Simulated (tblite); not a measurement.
# CH4AlFO2 (SMILES C[O][Al]([OH])[F]): GFN1-xTB

What is the vertical ionisation energy of CH4AlFO2 at GFN1-xTB? 

Program for the calculation: tblite 0.8.0.

### Step 1. Starting point

CH4AlFO2: 9 atoms, total charge 0, spin state singlet. SMILES: `C[O][Al]([OH])[F]`. Geometry: a GFN2-xTB relaxation, a rough one for these elements and not checked as a minimum. This is one conformer, not always the lowest.

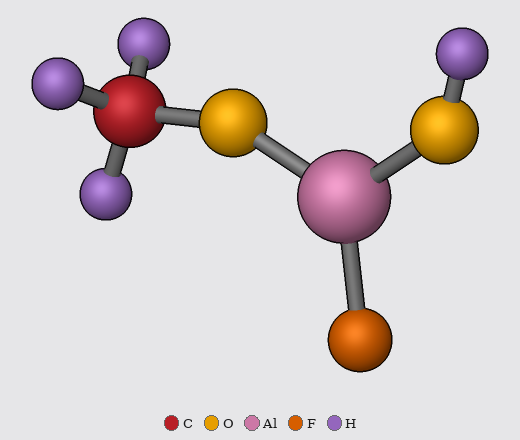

Viewed from a chosen angle; carbon red, oxygen amber, aluminium pink, fluorine orange, hydrogen purple.

### Step 2. Energy and gradient at GFN1-xTB

script.py reads:

```python
import json
import numpy as np
from ase import Atoms
from ase.units import Bohr
from tblite.ase import TBLite
from ase.units import Hartree
from ase.units import Debye

molecule = Atoms(["C", "O", "Al", "O", "F", "H", "H", "H", "H"], positions=Bohr * np.array([
    [0.343949, -2.969270, -1.082057],
    [-0.156923, -0.609229, 0.005102],
    [0.246949, 2.460801, 0.372692],
    [-1.442447, 4.070867, 2.427032],
    [2.346511, 4.055881, -1.285637],
    [1.088898, -4.239336, 0.366323],
    [1.717874, -2.820189, -2.613491],
    [-1.415840, -3.749784, -1.832071],
    [-2.728991, 3.800239, 3.642088],
]))
start = molecule.get_positions()

molecule.calc = TBLite(
    method="GFN1-xTB",
    charge=0,
    accuracy=0.1,
    spin_polarization=1.0,
    verbosity=0,
)
print(f"Potential energy: {molecule.get_potential_energy() / Hartree:.6f} Eh")
print(f"Dipole: {np.linalg.norm(molecule.get_dipole_moment()) / Debye:.4f} D")
print("Charges:", np.round(molecule.get_charges(), 4))
print("Forces (eV/angstrom):")
for a, F in zip(molecule, molecule.get_forces()):
    print(f"{a.symbol:<2} {F[0]:11.6f} {F[1]:11.6f} {F[2]:11.6f}")
json.dump(dict(energy=molecule.get_potential_energy(), forces=molecule.get_forces().tolist(), dipole=molecule.get_dipole_moment().tolist(), charges=molecule.get_charges().tolist(),
               symbols=molecule.get_chemical_symbols(), start=start.tolist(), final=molecule.positions.tolist()), open("results.json", "w"))
```

Command:

```bash
$ python script.py
```

What it wrote:

```text
Potential energy: -20.259131 Eh
Dipole: 3.2266 D
Charges: [ 0.1941 -0.4992  0.7658 -0.5762 -0.3241  0.0217  0.0249  0.0219  0.371 ]
Forces (eV/angstrom):
C     0.116653   -0.371678   -0.207093
O    -0.358738    0.272269    0.421357
Al    0.435972    0.433568   -0.317693
O     0.064165    0.400153    0.037065
F    -0.189570   -0.118470    0.152209
H     0.066818   -0.210528    0.018677
H     0.144893   -0.126865   -0.191959
H    -0.063462   -0.178362   -0.101485
H    -0.216731   -0.100087    0.188921
```

Run time: 0.51 s. Hardware: 1 thread of Intel Xeon at 2.50GHz (Skylake/Cascade Lake), shared host.

### Step 3. The doublet cation

geom.xyz reads:

```xyz
9

C      0.182010    -1.571270    -0.572600
O     -0.083040    -0.322390     0.002700
Al     0.130680     1.302200     0.197220
O     -0.763310     2.154210     1.284330
F      1.241720     2.146280    -0.680330
H      0.576220    -2.243360     0.193850
H      0.909060    -1.492380    -1.383000
H     -0.749230    -1.984300    -0.969490
H     -1.444120     2.011000     1.927310
```

calc.py reads:

```python
import json
import numpy as np
from tblite.interface import Calculator
from tblite.interface import symbols_to_numbers

symbols = list(map(str, np.loadtxt("geom.xyz", skiprows=2, usecols=0, dtype=str, ndmin=1)))
numbers = np.array(symbols_to_numbers(symbols))
positions = np.loadtxt("geom.xyz", skiprows=2, usecols=(1, 2, 3), ndmin=2) / 0.529177210903

calc = Calculator("GFN1-xTB", numbers, positions, charge=1, uhf=1)
calc.set("accuracy", 0.1)
calc.add("spin-polarization", 1.0)
result = calc.singlepoint()

print(f"Total energy: {result.get('energy') * 2625.4996:.8f} kJ/mol")
eps = np.atleast_2d(result.get("orbital-energies")) * 27.211386
occ = np.atleast_2d(result.get("orbital-occupations"))
filled = occ.sum(axis=0) if eps.shape[0] == 1 else occ[0]
homo = np.nonzero(filled > 0.5)[0].max()
print("  MO   occupation   energy/eV")
for i in range(max(0, homo - 4), min(eps.shape[1], homo + 5)):
    print(f"{i + 1:4d} {filled[i]:10.4f} {eps[0, i]:12.4f}")
mu = result.get("dipole") * 2.541746
print(f"|mu|: {np.linalg.norm(mu):.4f} D, components " + " ".join(f"{c:.4f}" for c in mu))
q = result.get("charges")
g = result.get("gradient")
print("atom     charge      dE/dx        dE/dy        dE/dz   (Eh/bohr)")
for i, s in enumerate(symbols):
    print(f"{s:<2}{i + 1:<3} {q[i]:9.4f} {g[i, 0]:12.7f} {g[i, 1]:12.7f} {g[i, 2]:12.7f}")
print(f"gradient norm {np.linalg.norm(g):.6f} Eh/bohr")
out = {k: np.asarray(result.get(k)).tolist() for k in ("energy", "gradient", "charges", "dipole", "orbital-energies", "orbital-occupations")}
out.update(symbols=symbols, positions=(positions * 0.529177210903).tolist())
json.dump(out, open("results.json", "w"))
```

Command:

```bash
$ python calc.py
```

What it wrote:

```text
------------------------------------------------------------
  cycle        total energy    energy error   density error
------------------------------------------------------------
      1     -19.03767143498  -1.9152216E+01   5.1736896E-01
      2     -19.42412102298  -3.8644959E-01   3.0414730E-01
      3     -19.56916705147  -1.4504603E-01   1.9404846E-01
      4     -19.65182823722  -8.2661186E-02   1.0395021E-01
      5     -19.63320034252   1.8627895E-02   8.5328116E-02
      6     -19.67018868304  -3.6988341E-02   4.2834638E-02
      7     -19.67354780591  -3.3591229E-03   2.5369660E-02
      8     -19.66725739191   6.2904140E-03   4.0037958E-02
      9     -19.67582736016  -8.5699682E-03   4.9450590E-03
     10     -19.67484299316   9.8436700E-04   1.5414903E-02
     11     -19.67592601240  -1.0830192E-03   5.5660801E-04
     12     -19.67592454842   1.4639815E-06   6.9180554E-04
     13     -19.67592497716  -4.2874666E-07   6.5256263E-04
     14     -19.67592673151  -1.7543498E-06   9.5355653E-05
     15     -19.67592675671  -2.5193430E-08   6.9426438E-05
     16     -19.67592677037  -1.3660244E-08   5.5010640E-05
     17     -19.67592678480  -1.4430384E-08   1.2376209E-05
     18     -19.67592678489  -9.4310337E-11   1.1308631E-05
     19     -19.67592678546  -5.7249139E-10   1.6250026E-06
------------------------------------------------------------

 total:                                   0.030 sec
Total energy: -51659.13790486 kJ/mol
  MO   occupation   energy/eV
  11     1.0000     -19.8854
  12     1.0000     -19.7438
  13     1.0000     -19.7356
  14     1.0000     -19.5622
  15     1.0000     -19.5176
  16     0.0000     -13.6171
  17     0.0000     -10.2296
  18     0.0000      -8.7576
  19     0.0000      -8.6442
|mu|: 3.7965 D, components -0.6987 -3.7189 -0.3074
atom     charge      dE/dx        dE/dy        dE/dz   (Eh/bohr)
C 1      0.2281    0.0125609   -0.0282721   -0.0241167
O 2     -0.3422   -0.0098144    0.0494592    0.0229625
Al3      0.9057   -0.0020335   -0.0378640   -0.0074556
O 4     -0.5025   -0.0110114    0.0014619    0.0112526
F 5     -0.1820    0.0059747    0.0093561   -0.0035313
H 6      0.1422   -0.0045256    0.0041497   -0.0029662
H 7      0.1706   -0.0047236   -0.0005523    0.0069814
H 8      0.1513    0.0044953    0.0021516    0.0058394
H 9      0.4288    0.0090776    0.0001100   -0.0089661
gradient norm 0.082627 Eh/bohr
```

Run time: 0.39 s. Hardware: 1 thread of Intel Xeon at 2.50GHz (Skylake/Cascade Lake), shared host.

### Step 4. What came out

At GFN1-xTB:

```
                                          quantity         value
                    singlet CH4AlFO2: total energy  -20.25913 Eh
                   singlet CH4AlFO2: dipole moment        3.23 D
        singlet CH4AlFO2: largest force on an atom    0.692 eV/Å
                      doublet cation: total energy  -19.67593 Eh
              doublet cation: HOMO energy (α spin)     -19.52 eV
              doublet cation: LUMO energy (α spin)     -13.62 eV
          doublet cation: largest force on an atom    2.849 eV/Å
vertical ionisation energy (to the doublet cation)     15.870 eV
```

What this shows: Removing an electron at fixed nuclei costs 15.87 eV (366 kcal/mol). The largest force (singlet CH4AlFO2) is 0.69 eV/Å: the shape isn't a stationary point for this species at this level. xTB total energies overstate such differences by several eV unless an empirical shift is taken off; none is applied here.
